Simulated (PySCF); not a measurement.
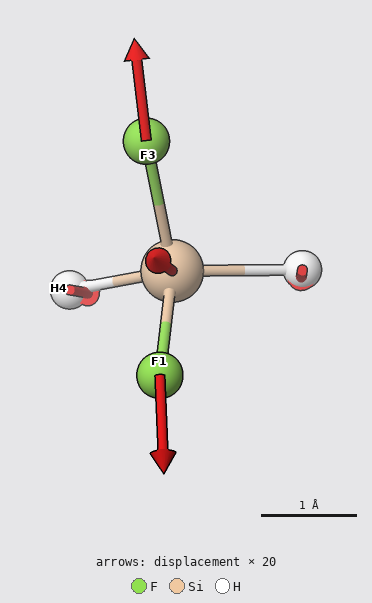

A relaxation of SiH2F2. The starting structure is drawn; red arrows show the displacements, 20 times their true length. The two geometries are superimposed by the best rigid fit.

Style: ball-and-stick. Shown at a tilt.

The start comes from GFN2-xTB.

These are results of PBE0-D3(BJ)/def2-SVP geometry optimisation, gas phase (PySCF), not measurements. 

> What happened in the run?

The largest moves after the best rigid fit, 0.055 Å, are those of F atoms. Largest moves by element: F 0.055 Å, Si 0.051 Å, H 0.035 Å. Among the contacts that change: H–Si 1.443 → 1.480 Å, F–Si 1.594 → 1.612 Å. Among the angles between lasting bonds that change: H–Si–H 120.6° → 114.6°, F–Si–F 103.0° → 107.8°. The energy falls by 1.96 kcal/mol in 3 geometry steps. The run took 2.8 s on 1 thread of Intel(R) Xeon(R) Platinum 8488C, with other jobs on the host.
